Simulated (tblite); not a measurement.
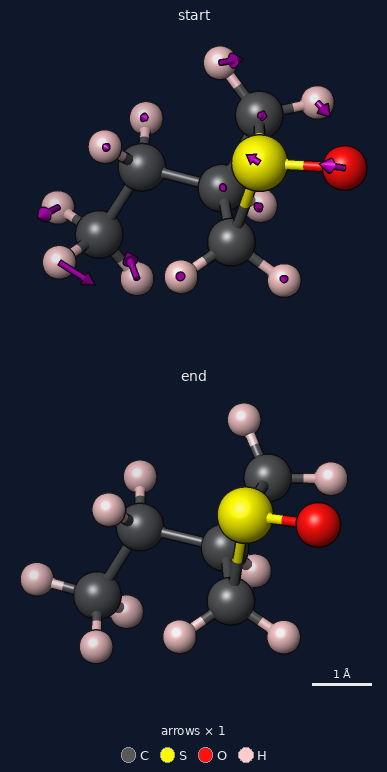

The structure of C5H10OS before (top) and after (bottom) a relaxation, at one scale. The purple arrows give the displacements, at their true length.

Style: ball-and-stick. Shown from a free direction.

All numbers below come from GFN2-xTB geometry optimisation, gas phase (tblite 0.8.0). 

Question: What changed between the two?

Answer: The atom that moves furthest after the best rigid fit is an H atom (0.75 Å). Largest moves by element: H 0.75 Å, O 0.53 Å, S 0.29 Å, C 0.18 Å. Some distances before and after: O–S 1.518 → 1.460 Å, C–C 1.474 → 1.529 Å, C–S 1.813 → 1.864 Å, C–H 1.132 → 1.087 Å. Among the angles between lasting bonds that change: C–C–C 120.7° → 112.5°, C–C–H 106.8° → 113.7°, C–C–H 115.0° → 110.4°. Groups turn about C–C by about 35°. The energy falls by 0.549 eV in 109 geometry steps. Cost: 1.5 s on 1 thread of Intel(R) Xeon(R) Processor @ 2.50GHz, on a shared host.
